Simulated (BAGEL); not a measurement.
**Si2H3F3 (SMILES F[Si](F)(F)[SiH3]) at HF/STO-3G (density fitting with qzvpp-jkfit)**

What is the vertical singlet–triplet gap of Si2H3F3 at HF/STO-3G (density fitting with qzvpp-jkfit)? 

The results are computed with BAGEL 1.2.2.

1 further run of the same task is left out (it didn't finish). Runs told in other sessions of the task aren't counted.

### Step 1. The system as given

Si2H3F3 has 8 atoms, charge 0, and is taken as a singlet. SMILES: `F[Si](F)(F)[SiH3]`. Geometry: relaxed at PBE0-D4/def2-TZVP.

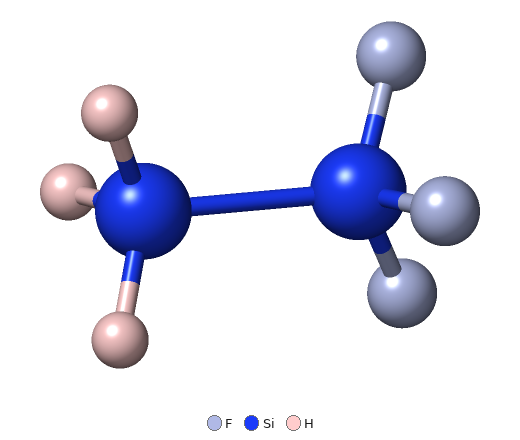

The structure, seen from a chosen angle (fluorine light blue, silicon blue, hydrogen pink).

### Step 2. A single-point energy at HF/STO-3G (density fitting with qzvpp-jkfit)

The input, input.json:

```json
{ "bagel": [

{
  "title": "molecule",
  "basis": "sto-3g",
  "df_basis": "qzvpp-jkfit",
  "angstrom": true,
  "geometry": [
    { "atom": "F", "xyz": [       1.310500,      -1.060500,       1.504800 ] },
    { "atom": "Si", "xyz": [       0.534400,      -0.990500,       0.128500 ] },
    { "atom": "F", "xyz": [      -0.479300,      -2.204500,       0.107900 ] },
    { "atom": "F", "xyz": [       1.595600,      -1.255900,      -1.013900 ] },
    { "atom": "Si", "xyz": [      -0.550700,       1.050400,      -0.152600 ] },
    { "atom": "H", "xyz": [      -1.525600,       1.227900,       0.951900 ] },
    { "atom": "H", "xyz": [       0.460600,       2.135800,      -0.122800 ] },
    { "atom": "H", "xyz": [      -1.253300,       1.040400,      -1.459500 ] }
  ]
},

{ "title": "hf" },

{ "title": "print", "file": "orbitals.molden", "orbitals": true }

]}
```

Run with:

```bash
$ BAGEL_NUM_THREADS=1 BAGEL input.json > input.out
```

Log:

```text
* using 1 threads per process

  ===============================================================
  ===============================================================

  *** Geometry ***

  { "atom" : "F", "xyz" : [      2.476486,     -2.004055,      2.843660 ] },
  { "atom" : "Si", "xyz" : [      1.009870,     -1.871774,      0.242830 ] },
  { "atom" : "F", "xyz" : [     -0.905746,     -4.165901,      0.203901 ] },
  { "atom" : "F", "xyz" : [      3.015247,     -2.373307,     -1.915993 ] },
  { "atom" : "Si", "xyz" : [     -1.040672,      1.984968,     -0.288372 ] },
  { "atom" : "H", "xyz" : [     -2.882966,      2.320395,      1.798830 ] },
  { "atom" : "H", "xyz" : [      0.870408,      4.036077,     -0.232058 ] },
  { "atom" : "H", "xyz" : [     -2.368394,      1.966071,     -2.758055 ] },

  Number of auxiliary basis functions:      541

  Since a DF basis is specified, we compute 2- and 3-index integrals:
    o Being stored without compression. Storage requirement is 0.006 GB

  Number of basis functions:       36
  Number of electrons      :       58

    * METHOD: MOLECULE                             0.22

  *** RHF ***

  === Nuclear Repulsion ===
   316.5165101829

      * DIIS with orbital gradients will be used.

  === RHF iteration (sto-3g) ===
      0       -867.01050167          0.01525280           0.04
      1       -867.13490973          0.00270383           0.04
      2       -867.13924672          0.00078328           0.04
      3       -867.13989689          0.00012009           0.04
      4       -867.13991165          0.00001652           0.04
      5       -867.13991189          0.00000238           0.04
      6       -867.13991189          0.00000074           0.04
      7       -867.13991189          0.00000014           0.04
      8       -867.13991189          0.00000002           0.04
      9       -867.13991189          0.00000000           0.04
    * SCF iteration converged.

    * Permanent dipole moment:
           (    0.292157,    -0.549806,     0.075624) a.u.

    * METHOD: HF                                   0.49

    * METHOD: PRINT                                0.00

  ===============================================================
```

It took 0.88 s on 1 thread of Arm Neoverse V2, shared host; peak memory 0.082 GiB.

### Step 3. The triplet at the same level

The input, input.json:

```json
{ "bagel" : [

{
  "title" : "molecule",
  "basis" : "sto-3g",
  "df_basis" : "qzvpp-jkfit",
  "angstrom" : true,
  "geometry" : [
    { "atom" : "F", "xyz" : [       1.310500,      -1.060500,       1.504800 ] },
    { "atom" : "Si", "xyz" : [       0.534400,      -0.990500,       0.128500 ] },
    { "atom" : "F", "xyz" : [      -0.479300,      -2.204500,       0.107900 ] },
    { "atom" : "F", "xyz" : [       1.595600,      -1.255900,      -1.013900 ] },
    { "atom" : "Si", "xyz" : [      -0.550700,       1.050400,      -0.152600 ] },
    { "atom" : "H", "xyz" : [      -1.525600,       1.227900,       0.951900 ] },
    { "atom" : "H", "xyz" : [       0.460600,       2.135800,      -0.122800 ] },
    { "atom" : "H", "xyz" : [      -1.253300,       1.040400,      -1.459500 ] }
  ]
},

{
  "title" : "uhf",
  "nopen" : 2
},

{
  "title" : "print",
  "file" : "orbitals.molden",
  "orbitals" : true
}

]}
```

Run with:

```bash
$ BAGEL_NUM_THREADS=1 BAGEL input.json > input.out
```

Log:

```text
* using 1 threads per process

  ===============================================================
  ===============================================================

  *** Geometry ***

  { "atom" : "F", "xyz" : [      2.476486,     -2.004055,      2.843660 ] },
  { "atom" : "Si", "xyz" : [      1.009870,     -1.871774,      0.242830 ] },
  { "atom" : "F", "xyz" : [     -0.905746,     -4.165901,      0.203901 ] },
  { "atom" : "F", "xyz" : [      3.015247,     -2.373307,     -1.915993 ] },
  { "atom" : "Si", "xyz" : [     -1.040672,      1.984968,     -0.288372 ] },
  { "atom" : "H", "xyz" : [     -2.882966,      2.320395,      1.798830 ] },
  { "atom" : "H", "xyz" : [      0.870408,      4.036077,     -0.232058 ] },
  { "atom" : "H", "xyz" : [     -2.368394,      1.966071,     -2.758055 ] },

  Number of auxiliary basis functions:      541

  Since a DF basis is specified, we compute 2- and 3-index integrals:
    o Being stored without compression. Storage requirement is 0.006 GB

  Number of basis functions:       36
  Number of electrons      :       58

    * METHOD: MOLECULE                             0.22

  *** Open-shell HF ***

  === Nuclear Repulsion ===
   316.5165101829

      * DIIS with orbital gradients will be used.

  === UHF iteration (sto-3g) ===
      0       -866.61586152          0.02953137           0.08
      1       -866.77959634          0.00939322           0.08
      2       -866.79755029          0.00228413           0.08
      3       -866.80135051          0.00125513           0.09
      4       -866.80336092          0.00034516           0.08
      5       -866.80362368          0.00014119           0.08
      6       -866.80366708          0.00004535           0.09
      7       -866.80367203          0.00001475           0.08
      8       -866.80367246          0.00000334           0.08
      9       -866.80367247          0.00000088           0.08
     10       -866.80367247          0.00000025           0.09
     11       -866.80367247          0.00000007           0.08
     12       -866.80367247          0.00000002           0.08
     13       -866.80367247          0.00000001           0.08
    * SCF iteration converged.

    * S^2 (UHF) is 2.0154

    * Permanent dipole moment:
           (    0.184000,    -0.346343,     0.047605) a.u.

    * METHOD: UHF                                  1.24

    * METHOD: PRINT                                0.00

  ===============================================================
```

Wall time 1.6 s (1 thread of Arm Neoverse V2, shared host); peak memory 0.082 GiB.

### Step 4. Results

At HF/STO-3G (density fitting with qzvpp-jkfit):

| quantity | value |
| --- | --- |
| singlet: total energy | -867.13991 Eh |
| singlet: dipole moment | 1.59 D |
| singlet: HOMO energy | -8.60 eV |
| singlet: LUMO energy | 10.29 eV |
| singlet: HOMO–LUMO gap | 18.88 eV |
| triplet: total energy | -866.80367 Eh |
| triplet: dipole moment | 1.00 D |
| triplet: ⟨S²⟩ | 2.015 |
| vertical energy of the triplet above the singlet | 9.150 eV |

What this shows: At this shape the triplet lies 9.15 eV (211 kcal/mol) above the singlet. In a minimal basis such a difference can be off by several eV, whatever the method.
